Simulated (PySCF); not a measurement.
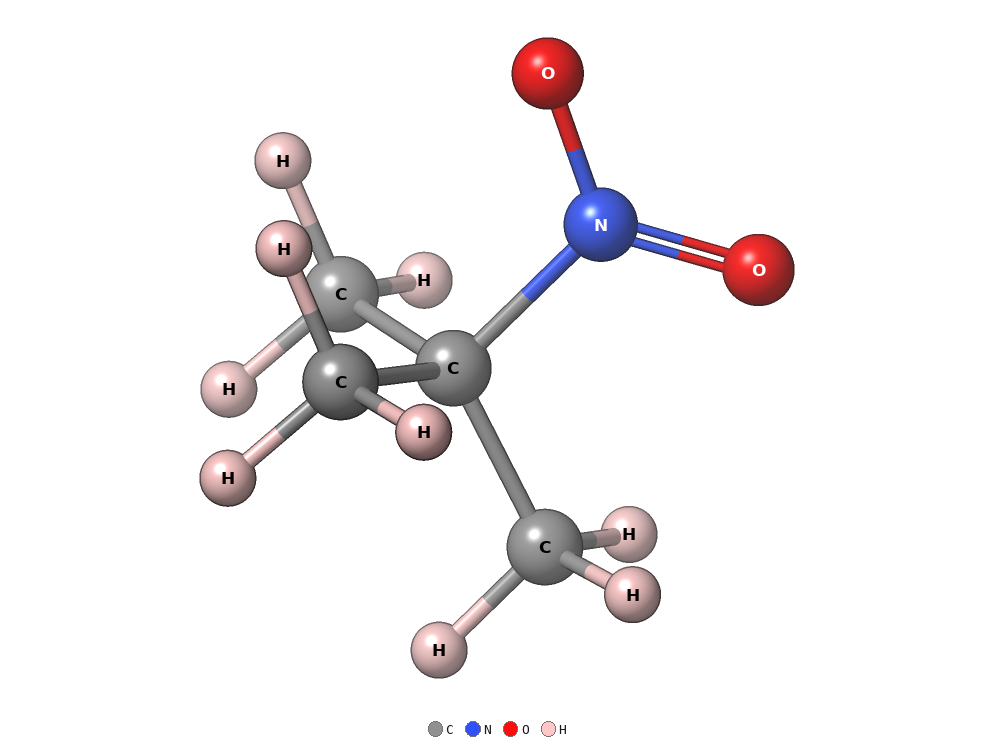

Orthographic view. Depth is shown by fading: the farther an atom, the more it takes the colour of the background. The geometry was computed by an optimisation with PBE0-D3(BJ)/def2-SVP. No frequency run is at hand to confirm it as a minimum.

Give the standard InChI.

Answer. InChI=1S/C4H9NO2/c1-4(2,3)5(6)7/h1-3H3

The PBE0-D3(BJ)/def2-SVP geometry optimisation behind this (16 atoms in its input) needed 41 s of wall time on one thread of Intel Xeon 6975P-C, with a peak memory of 0.6 GiB. The host was shared with other jobs.
